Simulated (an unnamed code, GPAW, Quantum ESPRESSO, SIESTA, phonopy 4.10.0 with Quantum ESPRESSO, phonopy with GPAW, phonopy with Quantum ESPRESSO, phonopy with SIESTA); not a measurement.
## SnPbSe3 (Pm-3m): frozen phonons in the unit cell

Wanted: relaxed cell and Γ modes of SnPbSe3 (Pm-3m), from more than one program.

Calculated with Quantum ESPRESSO 7.5; DFT LDA, plane waves, GBRV ultrasoft pseudopotentials (first level).

The structure was built from a prototype and need not be the compound's stable phase.

## 1. Set-up

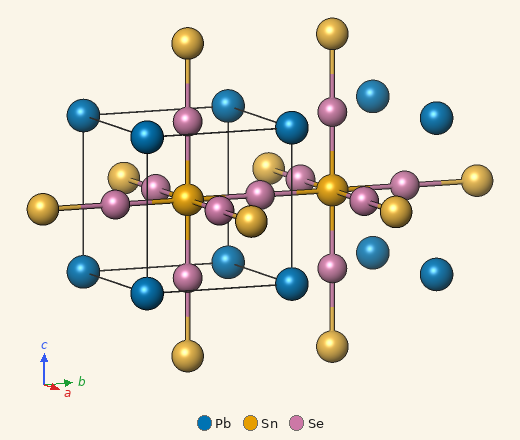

The cell as given, slightly off an axis (lead blue, tin orange, selenium pink). 1×2×1 cells are drawn. Some periodic images of atoms are drawn too.

## 2. A probe with smearing

A cheap run with smearing and empty bands tells whether the crystal has a gap, which sets the smearing width and the k meshes later on.

This step: DFT LDA, scalar-relativistic, plane waves, PAW; PAW set soft_1 (unnamed code).

input.yaml

```yaml
crystal:
  lattice:
    - [5.6454, 0.0, 0.0]
    - [0.0, 5.6454, 0.0]
    - [0.0, 0.0, 5.6454]
  atoms:
    - { symbol: Pb, position: [0.0, 0.0, 0.0] }
    - { symbol: Sn, position: [0.5, 0.5, 0.5] }
    - { symbol: Se, position: [0.5, 0.5, 0.0] }
    - { symbol: Se, position: [0.5, 0.0, 0.5] }
    - { symbol: Se, position: [0.0, 0.5, 0.5] }
kpoints:
  mp_grid: { grid: [4, 4, 4] }
hamiltonian:
  xc: lda
  pseudopotentials: { kind: paw, paw: { folder: soft_1 }, xc_functional: pbe }
scf:
  occupations: { method: gaussian, width: 0.1 }
output:
  forces: true
  stress: true
  eigenvalues: true
```

On the command line:

```bash
$ dft run input.yaml --threads 4 --pin off --max-ram 9216MiB --backend cpu --events-out ev --progress --plain --runs-dir out
```

Numbers of over 12 decimals in the logs are rounded to 6 here.

The program printed:

```text
Engine: dft, aarch64-unknown-linux-gnu
Pseudopotentials: kind: paw
Pseudopotential: Pb, paw, valence charge 14, recommended cutoff 420 eV (normal), soft_1/Pb.paw
Pseudopotential: Sn, paw, valence charge 14, recommended cutoff 420 eV (normal), soft_1/Sn.paw
Pseudopotential: Se, paw, valence charge 16, recommended cutoff 420 eV (normal), soft_1/Se.paw
Functional definition: SPW92
  exchange = slater_x
  correlation = pw_c
Crystal: 5 atoms, lattice volume = 179.922 Å³
Basis set: ecut = 420 eV, 3431 PW (Γ)
Bands: 46, of which v1, the nominal top of the filled ones, is band 38 counted from 1 (37 counted from 0)
Symmetry: 48 space group operations
Space group: Pm-3m (ITA 221), of the structure as read, at distance tolerance 5.6e-5 Å
k-points: 10 of 64
Non-local potential: Pb, projectors of the file, l = 0: 2, l = 1: 2, l = 2: 2, l = 3: 1
Non-local potential: Sn, projectors of the file, l = 0: 2, l = 1: 2, l = 2: 2, l = 3: 1
[...]
--- Forces (eV/Å), atoms counted from 1 ---
  atom   1  Pb    -0.00000000     0.00000000     0.00000000
  atom   2  Sn     0.00000000     0.00000000     0.00000000
  atom   3  Se    -0.00000000     0.00000000     0.00000000
  atom   4  Se    -0.00000000    -0.00000000     0.00000000
  atom   5  Se    -0.00000000     0.00000000     0.00000000
  max |Σ_I F_I| component: 7.28e-30 eV/Å
--- Stress (GPa, compression-positive) ---
       -7.901693       0.000000       0.000000
        0.000000      -7.901693       0.000000
        0.000000       0.000000      -7.901693
  P = ⅓ Tr σ = -7.9017 GPa (-79.017 kbar)
--- Band table (eV; the first three rows and the last of 10) ---
  k-point 0: bands = [... 34 lower, 3.7600, 3.7600, 4.0881, 4.0881, 4.0881, 6.8194, 6.8194, 6.8194, ... 4 higher]
  k-point 1: bands = [... 34 lower, 3.5763, 3.9495, 4.0658, 4.0658, 4.2744, 5.8865, 6.5458, 6.5458, ... 4 higher]
  k-point 2: bands = [... 34 lower, 3.3020, 3.8235, 4.1475, 4.1475, 4.8481, 5.6029, 6.2910, 6.2910, ... 4 higher]
  k-point 9: bands = [... 34 lower, 3.9010, 4.9228, 4.9228, 4.9228, 6.5831, 6.5831, 6.5831, 6.9248, ... 4 higher]
[key lines of the parts left out:]
SCF converged after 10 iterations
Free energy (F): -33631.935650 eV
Fermi energy:    4.553920 eV
```

It took 1.9 s on 4 threads of Arm Neoverse V1, shared host; peak memory 0.51 GiB; 6.7 s of CPU time.

Numbers from this step:

```yaml
pressure: -7.902 GPa
volume_per_atom: 35.98 Å³
gap_on_the_k_mesh: 0 eV
```

No gap opens on this mesh, so smearing is kept; the start stands at -7.9 GPa.

## 3. The level's own cell, Quantum ESPRESSO LDA

A level has its own equilibrium cell, which is sought here; levels that aren't relaxed below take the first one's cell. Plane waves with GBRV ultrasoft potentials: the basis doesn't move with the atoms and converges with the cutoff.

This step: DFT LDA, plane waves, GBRV ultrasoft pseudopotentials (Quantum ESPRESSO 7.5).

relax.py

```python
import os
import numpy as np
from ase.io import read, write
from ase.calculators.espresso import Espresso, EspressoProfile
from ase.constraints import FixSymmetry
from ase.optimize import BFGS
from ase.filters import FrechetCellFilter

def calculator(label):
    return Espresso(profile=EspressoProfile(command='mpirun -n 4 pw.x -nk 4', pseudo_dir=os.path.abspath('pseudo')), directory=label,
                    pseudopotentials={'Pb': 'Pb.upf', 'Sn': 'Sn.upf', 'Se': 'Se.upf'}, kpts=(6, 6, 6),
                    input_data=dict(ecutwfc=54.0, ecutrho=324.0, occupations='smearing', smearing='fd', degauss=0.00735, conv_thr=1e-10,
                                    mixing_beta=0.7, electron_maxstep=200, tprnfor=True, tstress=True, disk_io='none'))

atoms = read('POSCAR')
atoms.set_constraint(FixSymmetry(atoms, symprec=1e-3))
atoms.calc = calculator('relax')
opt = BFGS(FrechetCellFilter(atoms), trajectory='relax.traj')
if not opt.run(fmax=0.002, steps=80):
    raise RuntimeError('relaxation not converged')
print('cell', atoms.cell.cellpar().round(4), 'volume per atom', round(atoms.get_volume() / len(atoms), 4))
```

POSCAR

```
Pb Sn Se
 1.0000000000000000
     5.6454000000000004    0.0000000000000000    0.0000000000000000
     0.0000000000000000    5.6454000000000004    0.0000000000000000
     0.0000000000000000    0.0000000000000000    5.6454000000000004
 Pb  Sn  Se 
   1   1   3
Direct
  0.0000000000000000  0.0000000000000000  0.0000000000000000
  0.5000000000000000  0.5000000000000000  0.5000000000000000
  0.5000000000000000  0.5000000000000000  0.0000000000000000
  0.5000000000000000  0.0000000000000000  0.5000000000000000
  0.0000000000000000  0.5000000000000000  0.5000000000000000
```

On the command line:

```bash
$ python relax.py
```

The program printed:

```text
[clock times left out]
Step          Energy          fmax
BFGS:    0    -6154.928159        1.816668
BFGS:    1    -6155.063123        1.751874
BFGS:    2    -6155.903262        1.115101
BFGS:    3    -6156.276304        0.178707
BFGS:    4    -6156.278114        0.041314
BFGS:    5    -6156.279745        0.000854
cell [ 5.1523  5.1523  5.1523 90.     90.     90.    ] volume per atom 27.3554
```

Hardware: 4 MPI ranks.

The steps of the relaxation:

```csv
step,energy less that of the first step (eV),volume (Å³)
1,0.0000,179.92
2,-0.1350,177.14
3,-0.9751,157.11
4,-1.3481,139.34
5,-1.3500,136.19
6,-1.3516,136.78
```

```csv
"conventional cell, symmetrised",before,after,change
a (Å),5.645,5.152,-8.7 %
b (Å),5.645,5.152,-8.7 %
c (Å),5.645,5.152,-8.7 %
volume (Å³/atom),35.98,27.36,-24.0 %
```

Final coordinates:

```cif
data_structure
_symmetry_space_group_name_H-M 'P 1'
_symmetry_Int_Tables_number 1
_cell_length_a 5.1523
_cell_length_b 5.1523
_cell_length_c 5.1523
_cell_angle_alpha 90.000
_cell_angle_beta 90.000
_cell_angle_gamma 90.000
_cell_volume 136.78
loop_
_atom_site_label
_atom_site_type_symbol
_atom_site_fract_x
_atom_site_fract_y
_atom_site_fract_z
_atom_site_occupancy
Pb1 Pb 0.00000 0.00000 0.00000 1
Sn2 Sn 0.50000 0.50000 0.50000 1
Se3 Se 0.50000 0.50000 0.00000 1
Se4 Se 0.50000 0.00000 0.50000 1
Se5 Se 0.00000 0.50000 0.50000 1
```

Numbers from this step:

```
volume per atom : 27.36 Å³
```

The cutoff is raised for this step, since the stress converges more slowly than the forces and a low one would shrink the cell.

## 4. Forces on displaced atoms, Quantum ESPRESSO LDA (own cell)

At the zone centre all cells move alike, so single atoms of the unit cell are moved, by 0.02 Å along the few directions that symmetry leaves unlike.

forces.py

```python
import os
import numpy as np
from ase.io import read, write
from ase.calculators.espresso import Espresso, EspressoProfile
from glob import glob

def calculator(label):
    return Espresso(profile=EspressoProfile(command='mpirun -n 4 pw.x -nk 4', pseudo_dir=os.path.abspath('pseudo')), directory=label,
                    pseudopotentials={'Pb': 'Pb.upf', 'Sn': 'Sn.upf', 'Se': 'Se.upf'}, kpts=(6, 6, 6),
                    input_data=dict(ecutwfc=40.0, ecutrho=240.0, occupations='smearing', smearing='fd', degauss=0.00735, conv_thr=1e-10,
                                    mixing_beta=0.7, electron_maxstep=200, tprnfor=True, tstress=False, disk_io='none'))

forces = []
for name in sorted(glob('POSCAR-*')):
    atoms = read(name, format='vasp')
    atoms.calc = calculator(name.replace('POSCAR', 'disp'))
    forces.append(atoms.get_forces())
    print(name, 'energy', round(atoms.get_potential_energy(), 6), 'eV  largest force', round(float(abs(forces[-1]).max()), 5), 'eV/A', flush=True)
np.save('forces.npy', np.array(forces))
```

POSCAR

```
Pb Sn Se
 1.0000000000000000
     5.1523357999999986    0.0000000000000000    0.0000000000000000
     0.0000000000000000    5.1523357999999986    0.0000000000000000
     0.0000000000000000    0.0000000000000000    5.1523357999999986
 Pb  Sn  Se 
   1   1   3
Direct
  0.0000000000000000  0.0000000000000000  0.0000000000000000
  0.5000000000000000  0.5000000000000000  0.5000000000000000
  0.5000000000000000  0.5000000000000000  0.0000000000000000
  0.5000000000000000  0.0000000000000000  0.5000000000000000
  0.0000000000000000  0.5000000000000000  0.5000000000000000
```

displace.py

```python
import phonopy
from phonopy.interface.calculator import read_crystal_structure, write_supercells_with_displacements

cell, info = read_crystal_structure('POSCAR', interface_mode='vasp')
ph = phonopy.Phonopy(cell, supercell_matrix=[1, 1, 1], primitive_matrix='P')
ph.generate_displacements(distance=0.02)
write_supercells_with_displacements('vasp', ph.supercell, ph.supercells_with_displacements)
ph.save('phonopy_disp.yaml')
print(len(ph.supercells_with_displacements), 'displaced supercells of', len(ph.supercell), 'atoms')
```

On the command line:

```bash
$ python displace.py
$ python forces.py
```

The program printed:

```text
POSCAR-001 energy -6156.146063 eV  largest force 0.05666 eV/A
POSCAR-002 energy -6156.144167 eV  largest force 0.18759 eV/A
POSCAR-003 energy -6156.14457 eV  largest force 0.16638 eV/A
```

The largest force components lie between 0.057 and 0.19 eV/Å. The forces are taken at 40 Ry, well under the cutoff of the relaxation, so they carry a larger basis error.

## 5. From forces to phonons, Quantum ESPRESSO LDA (own cell)

Forces over shifts give the constants, symmetry fills in the rest, and the drift of the forces is removed so that the acoustic modes vanish at Γ.

phonons.py

```python
import numpy as np
import phonopy

ph = phonopy.load('phonopy_disp.yaml', produce_fc=False, is_nac=False)
f = np.load('forces.npy')
ph.forces = f - f.mean(axis=1, keepdims=True)
ph.produce_force_constants()
ph.symmetrize_force_constants()
ph.run_qpoints([[0, 0, 0]])
print('THz', np.round(ph.qpoints.frequencies[0], 3))
ph.set_irreps([0, 0, 0], degeneracy_tolerance=0.05)
ph.show_irreps()
```

On the command line:

```bash
$ python phonons.py
```

The program printed:

```text
THz [-3.304 -3.304 -3.304 -2.848 -2.848 -2.848 -1.214 -1.214 -1.214 -0.
 -0.     0.     7.209  7.209  7.209]

-------------------------------
  Irreducible representations
-------------------------------
q-point: [0. 0. 0.]
Point group: m-3m
Point group at q-point: m-3m

Original rotation matrices:

     1         2         3         4         5         6
 --------  --------  --------  --------  --------  --------
  1  0  0  -1  0  0   0 -1  0   0  1  0  -1  0  0   1  0  0
  0  1  0   0 -1  0   1  0  0  -1  0  0   0 -1  0   0  1  0
  0  0  1   0  0 -1   0  0  1   0  0 -1   0  0  1   0  0 -1

     7         8         9        10        11        12
 --------  --------  --------  --------  --------  --------
  0  1  0   0 -1  0   1  0  0  -1  0  0   0 -1  0   0  1  0
 -1  0  0   1  0  0   0 -1  0   0  1  0  -1  0  0   1  0  0
  0  0  1   0  0 -1   0  0 -1   0  0  1   0  0 -1   0  0  1

    13        14        15        16        17        18
 --------  --------  --------  --------  --------  --------
 -1  0  0   1  0  0   0  1  0   0 -1  0   0  0  1   0  0 -1
  0  1  0   0 -1  0   1  0  0  -1  0  0   1  0  0  -1  0  0
  0  0 -1   0  0  1   0  0 -1   0  0  1   0  1  0   0 -1  0

    19        20        21        22        23        24
 --------  --------  --------  --------  --------  --------
  0  0  1   0  0 -1   0  0  1   0  0 -1   0  0  1   0  0 -1
  0 -1  0   0  1  0  -1  0  0   1  0  0   0  1  0   0 -1  0
  1  0  0  -1  0  0   0 -1  0   0  1  0  -1  0  0   1  0  0

    25        26        27        28        29        30
 --------  --------  --------  --------  --------  --------
  0  0 -1   0  0  1   0  0 -1   0  0  1   0  0 -1   0  0  1
  1  0  0  -1  0  0   0 -1  0   0  1  0  -1  0  0   1  0  0
  0 -1  0   0  1  0  -1  0  0   1  0  0   0  1  0   0 -1  0

    31        32        33        34        35        36
 --------  --------  --------  --------  --------  --------
  0  0 -1   0  0  1   0  1  0   0 -1  0   1  0  0  -1  0  0
[...]
37        38        39        40        41        42
 --------  --------  --------  --------  --------  --------
[...]
43        44        45        46        47        48
 --------  --------  --------  --------  --------  --------
[...]
Transformation matrix:

 1.000  0.000  0.000
 0.000  1.000  0.000
 0.000  0.000  1.000

Rotation matrices after transformation matrix:

     E         i        C4        S4       C4^2       sgh
 --------  --------  --------  --------  --------  --------
[...]
C4        S4       C4^2       sgh       C2        sgd
 --------  --------  --------  --------  --------  --------
[...]
C4^2       sgh       C2        sgd       C3        S6
 --------  --------  --------  --------  --------  --------
[...]
C2        sgd       C3        S6        C4        S4
 --------  --------  --------  --------  --------  --------
[...]
C3        S6        C2        sgd       C3        S6
 --------  --------  --------  --------  --------  --------
[...]
C4        S4        C3        S6        C4        S4
 --------  --------  --------  --------  --------  --------
[...]
0  1  0   0 -1  0   0  0  1   0  0 -1   0  0  1   0  0 -1
  1  0  0  -1  0  0   1  0  0  -1  0  0   0 -1  0   0  1  0

    C3        S6        C2        sgd       C3        S6
 --------  --------  --------  --------  --------  --------
  0 -1  0   0  1  0  -1  0  0   1  0  0   0 -1  0   0  1  0
  0  0  1   0  0 -1   0  0  1   0  0 -1   0  0 -1   0  0  1
 -1  0  0   1  0  0   0  1  0   0 -1  0   1  0  0  -1  0  0

    C2        sgd       C3        S6        C4        S4
 --------  --------  --------  --------  --------  --------
 -1  0  0   1  0  0   0  1  0   0 -1  0   1  0  0  -1  0  0
  0  0 -1   0  0  1   0  0 -1   0  0  1   0  0 -1   0  0  1
  0 -1  0   0  1  0  -1  0  0   1  0  0   0  1  0   0 -1  0

Character table:

  1 (  -3.304): T1u
    ( 3,   0.0) ( 3, 180.0) ( 1,   0.0) ( 1, 180.0) ( 1, 180.0) ( 1,   0.0)
    ( 1,   0.0) ( 1, 180.0) ( 1, 180.0) ( 1,   0.0) ( 1, 180.0) ( 1,   0.0)
    ( 1, 180.0) ( 1,   0.0) ( 1, 180.0) ( 1,   0.0) ( 0,   0.0) ( 0,   0.0)
    ( 1, 180.0) ( 1,   0.0) ( 0,   0.0) ( 0,   0.0) ( 1,   0.0) ( 1, 180.0)
    ( 0,   0.0) ( 0,   0.0) ( 1, 180.0) ( 1,   0.0) ( 0,   0.0) ( 0,   0.0)
    ( 1,   0.0) ( 1, 180.0) ( 0,   0.0) ( 0,   0.0) ( 1,   0.0) ( 1, 180.0)
    ( 0,   0.0) ( 0,   0.0) ( 1, 180.0) ( 1,   0.0) ( 0,   0.0) ( 0,   0.0)
    ( 1, 180.0) ( 1,   0.0) ( 0,   0.0) ( 0,   0.0) ( 1,   0.0) ( 1, 180.0)

  4 (  -2.848): T2u
    ( 3,   0.0) ( 3, 180.0) ( 1, 180.0) ( 1,   0.0) ( 1, 180.0) ( 1,   0.0)
    ( 1, 180.0) ( 1,   0.0) ( 1, 180.0) ( 1,   0.0) ( 1,   0.0) ( 1, 180.0)
    ( 1, 180.0) ( 1,   0.0) ( 1,   0.0) ( 1, 180.0) ( 0,   0.0) ( 0,   0.0)
    ( 1,   0.0) ( 1, 180.0) ( 0,   0.0) ( 0,   0.0) ( 1, 180.0) ( 1,   0.0)
    ( 0,   0.0) ( 0,   0.0) ( 1,   0.0) ( 1, 180.0) ( 0,   0.0) ( 0,   0.0)
    ( 1, 180.0) ( 1,   0.0) ( 0,   0.0) ( 0,   0.0) ( 1, 180.0) ( 1,   0.0)
    ( 0,   0.0) ( 0,   0.0) ( 1,   0.0) ( 1, 180.0) ( 0,   0.0) ( 0,   0.0)
    ( 1,   0.0) ( 1, 180.0) ( 0,   0.0) ( 0,   0.0) ( 1, 180.0) ( 1,   0.0)

  7 (  -1.214): T1u
[...]
10 (  -0.000): T1u
[...]
13 (   7.209): T1u
    ( 3,   0.0) ( 3, 180.0) ( 1,   0.0) ( 1, 180.0) ( 1, 180.0) ( 1,   0.0)
    ( 1,   0.0) ( 1, 180.0) ( 1, 180.0) ( 1,   0.0) ( 1, 180.0) ( 1,   0.0)
    ( 1, 180.0) ( 1,   0.0) ( 1, 180.0) ( 1,   0.0) ( 0,   0.0) ( 0,   0.0)
    ( 1, 180.0) ( 1,   0.0) ( 0,   0.0) ( 0,   0.0) ( 1,   0.0) ( 1, 180.0)
    ( 0,   0.0) ( 0,   0.0) ( 1, 180.0) ( 1,   0.0) ( 0,   0.0) ( 0,   0.0)
    ( 1,   0.0) ( 1, 180.0) ( 0,   0.0) ( 0,   0.0) ( 1,   0.0) ( 1, 180.0)
    ( 0,   0.0) ( 0,   0.0) ( 1, 180.0) ( 1,   0.0) ( 0,   0.0) ( 0,   0.0)
    ( 1, 180.0) ( 1,   0.0) ( 0,   0.0) ( 0,   0.0) ( 1,   0.0) ( 1, 180.0)
```

Numbers from this step:

* highest optical zone-centre mode (no LO-TO term): 240.5 cm⁻¹
* lowest optical zone-centre mode: -110.2 cm⁻¹

No LO-TO term; unit eigenvectors of the mass-weighted matrix. Modes at Γ, with each element's share of the kinetic energy (negative means imaginary):

```csv
mode,frequency (cm⁻¹),symmetry,Pb %,Sn %,Se %
1,-110.2,T1u,26,6,68
2,-110.2,T1u,26,6,68
3,-110.2,T1u,26,6,68
4,-95.0,T2u,0,0,100
5,-95.0,T2u,0,0,100
6,-95.0,T2u,0,0,100
7,-40.5,T1u,37,45,18
8,-40.5,T1u,37,45,18
9,-40.5,T1u,37,45,18
10,0.0,T1u,37,21,42
11,0.0,T1u,37,21,42
12,0.0,T1u,37,21,42
13,240.5,T1u,0,28,72
14,240.5,T1u,0,28,72
15,240.5,T1u,0,28,72
```

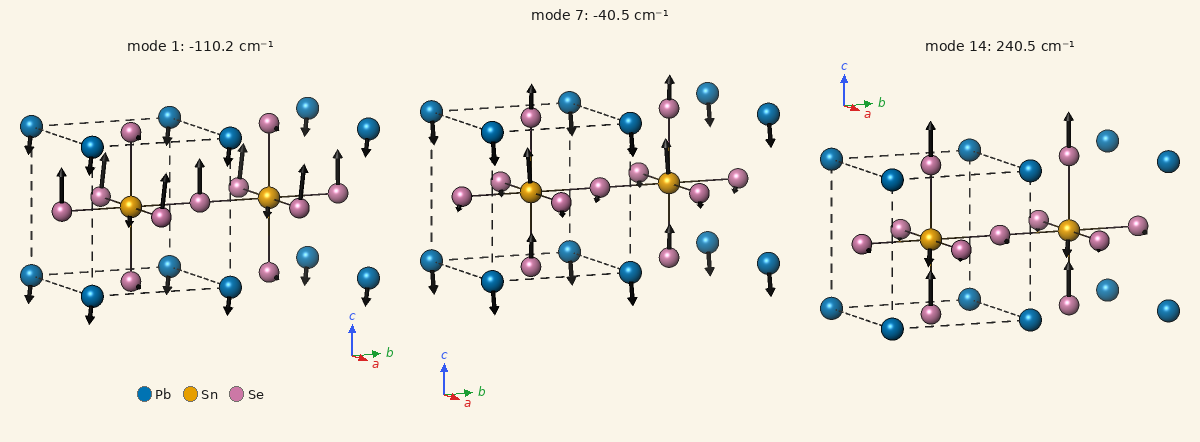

Displacement patterns of modes 1, 7 and 14 at Γ; arrows are exaggerated. 1×2×1 cells are drawn. Some periodic images of atoms are drawn too.

The lowest optical mode at Γ is imaginary, 110i cm⁻¹.

## 6. Displaced cells, GPAW LDA

Plane waves don't move with the atoms and converge with the cutoff; the PAW setups add fixed atomic parts.

This step: DFT LDA, scalar-relativistic, plane waves, GPAW PAW setups (GPAW 26.7.0).

forces.py

```python
import os
import numpy as np
from ase.io import read, write
from gpaw import GPAW, PW, FermiDirac
from glob import glob
from ase.parallel import parprint, world

def calculator(label):
    return GPAW(mode=PW(500), xc='LDA', kpts={'size': (8, 8, 8), 'gamma': True}, occupations=FermiDirac(0.1),
                convergence={'forces': 1e-4, 'density': 1e-7}, maxiter=200, txt=label + '.txt')

forces = []
for name in sorted(glob('POSCAR-*')):
    atoms = read(name, format='vasp')
    atoms.calc = calculator(name.replace('POSCAR', 'disp'))
    forces.append(atoms.get_forces())
    parprint(name, 'energy', round(atoms.get_potential_energy(), 6), 'eV  largest force', round(float(abs(forces[-1]).max()), 5), 'eV/A', flush=True)
if world.rank == 0:
    np.save('forces.npy', np.array(forces))
```

POSCAR is that of step 4.

displace.py is that of step 4.

On the command line:

```bash
$ python displace.py
$ mpirun -n 4 gpaw python forces.py
```

The program printed:

```text
POSCAR-001 energy -21.435269 eV  largest force 0.05738 eV/A
POSCAR-002 energy -21.433391 eV  largest force 0.18619 eV/A
POSCAR-003 energy -21.433685 eV  largest force 0.17041 eV/A
```

Worked out from the results:

```yaml
net_force_left_over_by_displaced_cell: 1.00e-5, 6.00e-5, 1.00e-5 eV/Å
```

The largest force components lie between 0.057 and 0.19 eV/Å.

[end of part 1 of 2]

[Host names and launcher messages were left out of these logs when they were recorded.]

[Logs are printed without paths, hosts, clocks, repeated set-up lines and the standing remarks that a program may print on its own settings, such as how far it seeks lower states.]

[Hosts, paths, dates, database ids (printed as entryN), source tags and the programs' standing remarks are cut or masked in the printed files.]
